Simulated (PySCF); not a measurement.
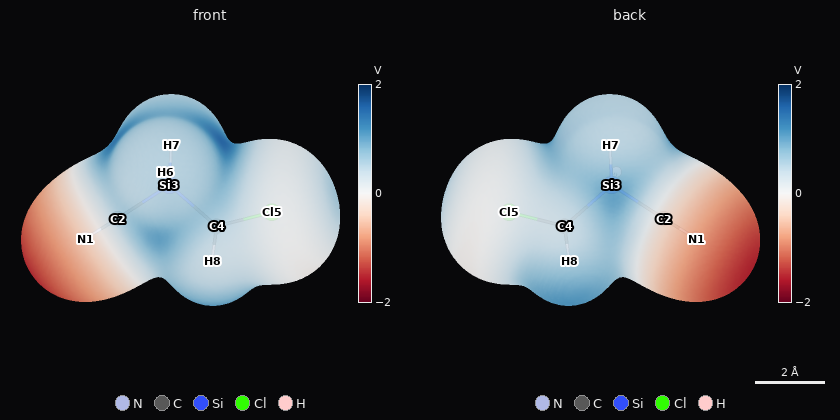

Figure. C₂H₃ClNSi (doublet). The molecular electrostatic potential painted on the density surface at 0.001 e/bohr³, seen from the front and from behind; the colour scale runs from red (negative) to blue (positive).

Geometry: GFN2-xTB.

All numbers below come from PySCF 2.14.0, density-fitted response routines, UKS B3LYP, pcH-1 on C Cl H N Si, non-relativistic, mean-field spin-orbit, GIAO.

Input

```
{"job": {"kind": "epr", "basis": "pcH-1"}, "charge": 0, "multiplicity": 2}
N      2.176760    -0.533399    -1.782437
C      1.448947    -0.448645    -0.902618
Si     0.287991    -0.331777     0.554749
C     -1.139266     0.635089    -0.134736
Cl    -2.491735     1.018497     0.804661
H      0.999104     0.363686     1.632817
H     -0.070959    -1.697860     0.950508
H     -1.201786     1.003821    -1.147509
```

Launched as:

```sh
OMP_NUM_THREADS=1 python probes_run.py task.json out
```

Which sites attract a positive test charge, and which a negative one?

A positive charge is drawn to the negative regions and a negative charge to the positive ones. The most negative region (about −1.5 V, or −35 kcal/mol for a unit charge) lies over N1, the most positive (about +1.4 V, or +32 kcal/mol for a unit charge) over Si3. Cl5 shows a σ-hole: about +0.6 V, or +14 kcal/mol for a unit charge at the tip opposite its bond, against about +0.1 V on its flanks. N1 is a likely acceptor of a hydrogen bond.

Cost: the PySCF run behind this (8 atoms in its input) took 24 s of wall time on one thread of Arm Neoverse V1, with a peak memory of 0.59 GiB. The host was shared with other jobs.
